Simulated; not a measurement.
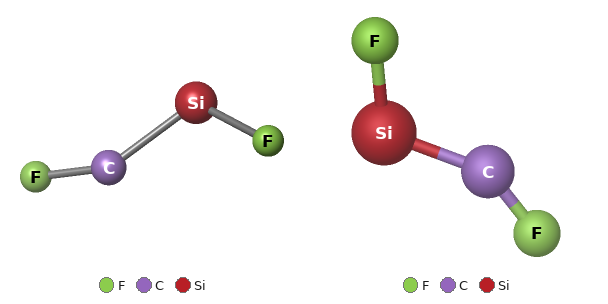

Two views of one molecule.

The computed structure is the end point of a PBE0-D4/def2-TZVP optimisation. No frequency run is at hand to confirm it as a minimum.

What is the molecular formula?

CF₂Si, 4 atoms: 1 carbon, 2 fluorine and 1 silicon.

How many bonds of each kind are drawn?

1 C–F, 1 C–Si, 1 F–Si. Sticks follow a distance rule.

Give the symmetry (Schoenflies symbol).

Cs.

More results for the same structure follow; atom numbers are the same in all pictures, views and colours differ.

## Shape

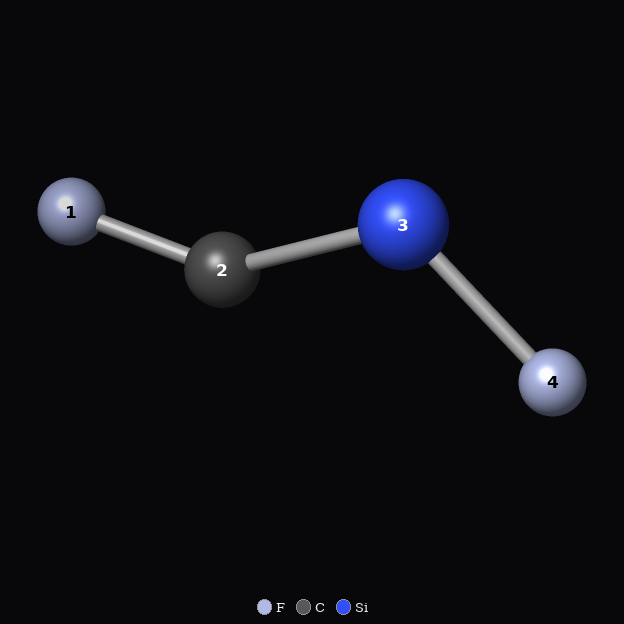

No frequency run is at hand to confirm it as a minimum.

How are the neighbours of atom 3 arranged?

Si3 has 2 neighbours (C2 at 1.73, F4 at 1.60 Å); the arrangement is bent.

What is the geometry at C2?

C2 has 2 neighbours (F1 at 1.27, Si3 at 1.73 Å); the arrangement is bent.

What is the dihedral angle F1–C2–Si3–F4?

180° in size, that is anti.

## Electronic properties

No frequency run is at hand to confirm it as a minimum. Method: RKS PBE0-D4/def2-TZVPP.

What is the LUMO energy (Kohn–Sham orbital)?

−3.78 eV.

Estimate the HOMO energy (Kohn–Sham orbital).

−6.61 eV.

## Dipole moment

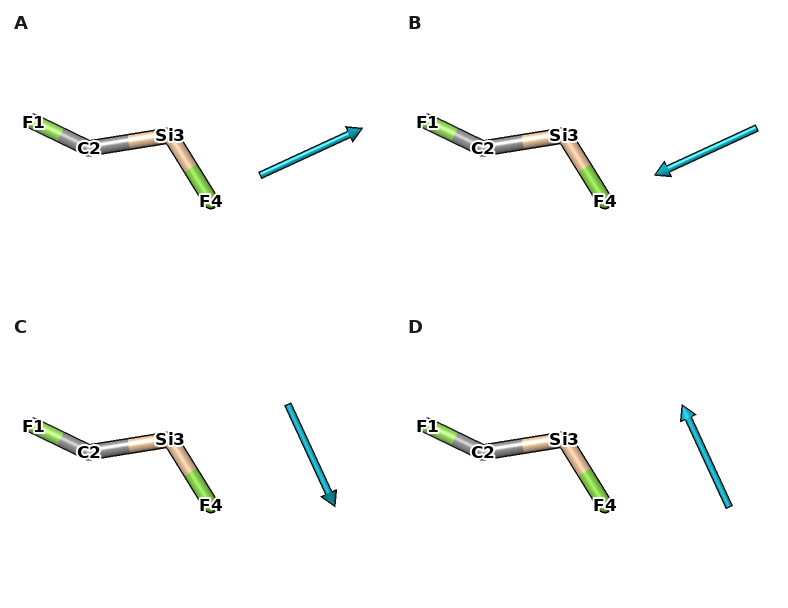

The same molecule four times, each with an arrow. No frequency run is at hand to confirm it as a minimum. Properties computed with RKS PBE0-D4/def2-TZVP.

Which arrow points along the dipole moment, from the negative to the positive end?

D. The dipole moment is 0.79 D; it points from the side of F4 to the side of F1 (the outermost atoms at the two ends).

## Charges

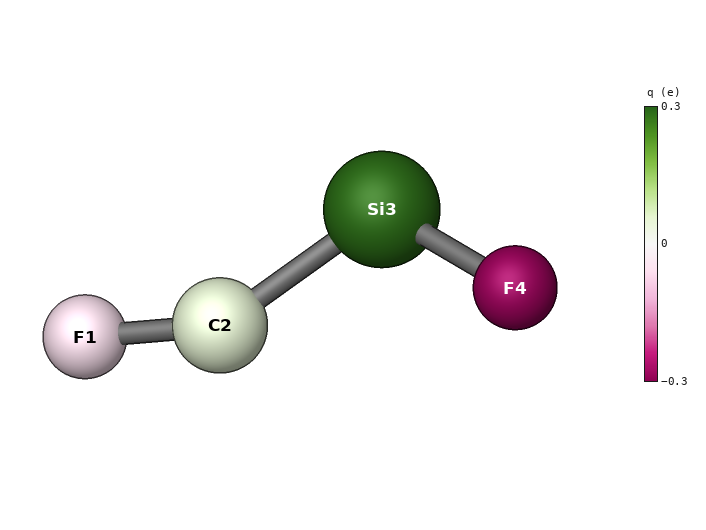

Atoms are coloured by their Mulliken charges. No frequency run is at hand to confirm it as a minimum. Properties computed with RKS PBE0-D4/def2-TZVP.

List the Mulliken charges.

```csv
atom,value (e)
F1,−0.05
C2,0.05
Si3,0.29
F4,−0.29
```

Mulliken values depend strongly on the basis set and can even reverse the polarity of a bond.

Wall times with 4 atoms in the input: PBE0-D4/def2-TZVPP, 1.5 s; PBE0-D4/def2-TZVP, 13 s. They ran on 2 threads of Arm Neoverse V1. Launch command: `dft run in.yaml --threads 2 --pin off --events-out ev --progress --plain --max-ram 4352MiB`. This isn't a like-for-like benchmark. The hosts were shared, and the program was a development build.
